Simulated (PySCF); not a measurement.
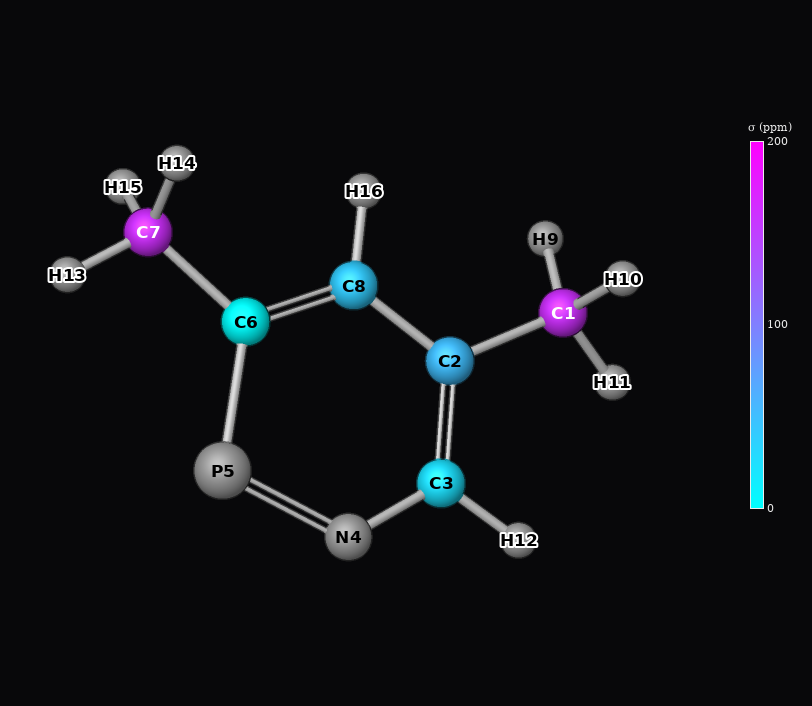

Atoms are coloured by their isotropic NMR shieldings (C only, the others grey). The computed structure is the end point of a PBE0-D3(BJ)/def2-SVP optimisation. No frequency run is at hand to confirm it as a minimum. Properties computed with GIAO PBE0/pcSseg-1 NMR shielding, non-relativistic, gas phase (PySCF 2.14.0).

List the isotropic NMR shieldings of the C atoms.

| atom | σ (ppm) |
| --- | --- |
| C1 | 161.8 |
| C2 | 50.3 |
| C3 | 22.8 |
| C6 | 0.5 |
| C7 | 162.8 |
| C8 | 39.2 |

Cost: the PBE0/pcSseg-1 NMR shielding run behind this (16 atoms in its input) took 19 s of wall time on one thread of Arm Neoverse V2, with a peak memory of 1.1 GiB. The host was shared, so the time is rough.
